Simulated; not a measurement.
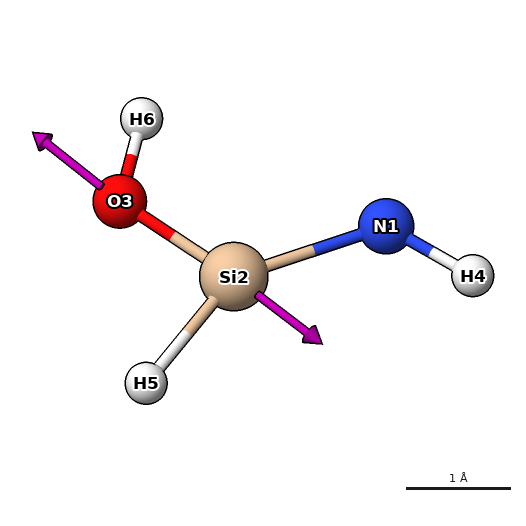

Arrows show the forces on the atoms, 0.06 Å of arrow for 1 eV/Å; forces under a tenth of the largest aren't drawn. Level of theory: PBE0-D4/def2-TZVPP.

Which bond do the forces act along most?

Si2–O3, now 1.394 Å: the forces push its atoms apart, so a first step downhill lengthens it.

List the force components in the frame of the picture (x right, y up, z towards the viewer), in eV/Å.

```
atom      Fx     Fy     Fz
  N1    0.35  −0.33   0.20
 Si2   10.66  −8.13   5.02
  O3  −11.30   8.95  −5.52
  H4    0.02   0.08  −0.05
  H5    0.79  −0.81   0.50
  H6   −0.53   0.24  −0.15
```

The PBE0-D4/def2-TZVPP run behind this (6 atoms in its input) took 2.2 s of wall time on 2 threads (processor not recorded). The program was a development build.
